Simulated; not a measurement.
# Bands of honeycomb BeS monolayer along high-symmetry lines in an electric field

Honeycomb BeS monolayer, with a = 3.441 Å in the plane. Calculated with the PBE functional (a plane-wave cutoff of 420 eV and 18 × 18 × 1 k-points). The field stands at right angles to the layer. Each panel has its zero at its own valence-band top.

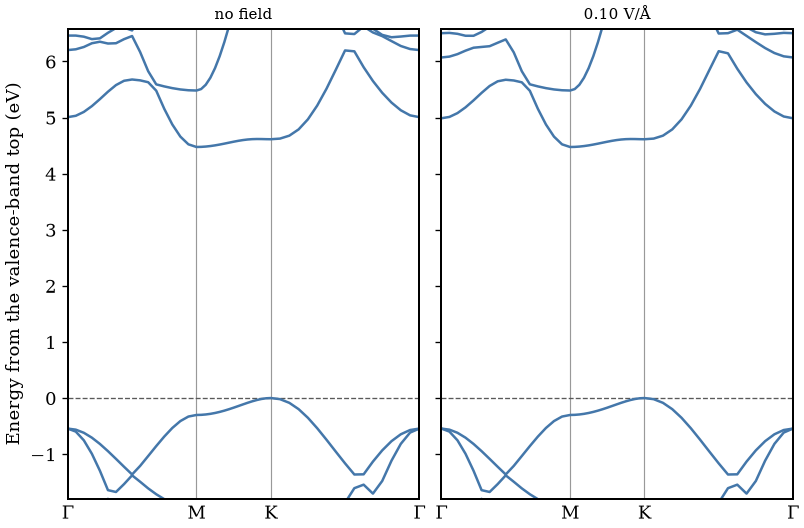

| field | gap on the path (eV) | smallest vertical gap (eV) | valence top | conduction bottom |
| --- | --- | --- | --- | --- |
| no field | 4.48 | 4.61 | K | M |
| 0.10 V/Å | 4.48 | 4.61 | K | M |

The gap on this path changes by less than 0.01 eV. PBE as a rule gives too small a gap, so the measured one is probably larger.

Measured cost of the runs behind these results (PBE-D3(BJ), BeS, 2 atoms, k-mesh 18×18×1, cutoff 420 eV), all on 2 threads of Intel Xeon at 2.70GHz, shared host:

| run | wall time |
| --- | --- |
| SCF, bands and DOS | 6.5 s |
| SCF and bands | 5.1 s |
